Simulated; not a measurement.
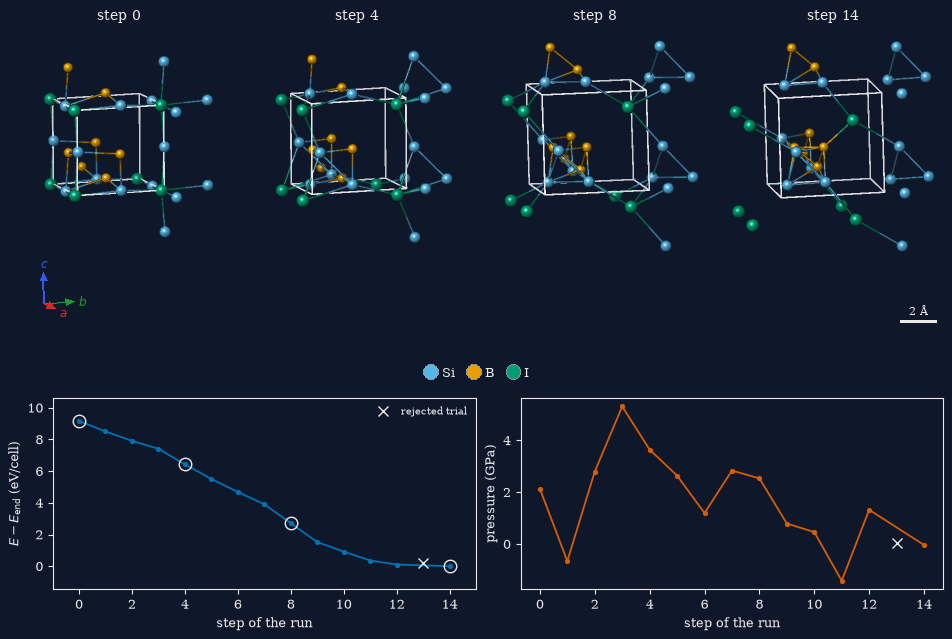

Frames of a relaxation of a crystal of Si3B3I (a generated structure, set up in P1) (coarse preliminary run), marked on the history of the run. A ball-and-stick model of the cell of the calculation, seen slightly off an axis.

All numbers below come from an electronic-structure code, DFT PBE, scalar-relativistic, plane waves, PAW.

The input:
```yaml
crystal:
  lattice:
    - [4.9311805856, 0.0687646744, -0.0526602382]
    - [0.0687646744, 5.0094906109, 0.0650582312]
    - [-0.0526602382, 0.0650582312, 4.8002077063]
  atoms:
    - { symbol: Si, position: [0.4747815317, 1.0127084059, -0.0246005709] }
    - { symbol: Si, position: [0.0134287141, 0.5026709357, 0.0258044909] }
    - { symbol: Si, position: [0.9730231979, 0.0166020658, 0.5026871015] }
    - { symbol: B, position: [0.0239896574, 0.4897517013, 0.4580201626] }
    - { symbol: B, position: [0.5125365111, 1.0365451277, 0.4338627755] }
    - { symbol: B, position: [0.5308383457, 0.4624858173, 0.1120356678] }
    - { symbol: I, position: [-0.0285979579, -0.0207640537, -0.0078096274] }
basis:
  ecutwfc: 420
kpoints:
  mp_grid: { grid: [4, 4, 4] }
hamiltonian:
  xc: pbe
scf:
  occupations: { method: gaussian, width: 0.2 }
  lower_state_search: "off"
output:
  forces: true
  stress: true
  eigenvalues: true
relax:
  adjacent_minimum: "off"
  f_tol: 0.025
  max_steps: 60
  cell: { stress_tol: 0.25 }
```

Command:
```bash
dft run input.yaml --threads 1 --pin off --max-ram 2048MiB --backend cpu --events-out ev --progress --plain --runs-dir out
```

### What happens along the run?

The run was cut off at its time limit before the relaxation converged, so the last structure is only a point on the way. The largest move relative to the cell is that of I7, 2.15 Å along [0 −1 −1]. By element the largest moves are I 2.15 Å, B 1.03 Å, Si 0.91 Å. The volume changes by +14.0 %, with a 4.932 → 4.026 Å (−18.4 %), b 5.010 → 6.082 Å (+21.4 %), c 4.801 → 5.596 Å (+16.6 %), α 88.5° → 90.1°, β 91.2° → 96.6°, γ 88.4° → 96.8°. Near-neighbour distances that change, for instance: Si3–I7 2.463 → 4.789 Å, Si2–I7 2.645 → 4.850 Å, B4–B5 3.442 → 1.774 Å, Si3–B4 2.660 → 4.274 Å. New near contacts form: B4–B6 (2.92 → 1.66 Å), B4–I7 (3.60 → 2.24 Å), Si2–B6 (2.58 → 2.01 Å), Si3–B5 (2.69 → 2.04 Å). Near contacts open: Si1–I7 (2.45 → 3.62 Å), Si1–I7 (2.50 → 3.62 Å), Si2–I7 (2.65 → 4.85 Å), Si3–I7 (2.46 → 4.79 Å). Bond angles that change, for instance: Si2–I7–Si3 96.8° → 159.1°, B4–Si3–I7 98.3° → 137.4°, B4–Si2–I7 94.1° → 128.9°. The space group stays P1 (No. 1). After 13 accepted moves (14 points after the start) the energy has fallen by 9.165 eV per cell of the calculation. The largest force component goes from 1.8 to 0.32 eV/Å. Pressure: 2.13 GPa at the start and −0.04 GPa at the end. The line search rejected the trial step at point 13 of the run, counted from 0. From step 0 to 4: Si1 moves most (0.60 Å), volume +6.6 %, energy −2.738 eV per cell of the calculation. From step 4 to 8: I7 moves most (0.72 Å), volume +5.0 %, energy −3.715 eV per cell of the calculation. From step 8 to 14: I7 moves most (0.85 Å), volume +1.9 %, energy −2.712 eV per cell of the calculation.

Run time: the PBE cell relaxation behind this (7 atoms in its input) was stopped at its time limit after 3.7 min of wall time on one thread of Intel Xeon Platinum 8175M (Skylake/Cascade Lake), with a peak memory of 0.46 GiB. The host was shared, so the time is rough. The program was a development build.
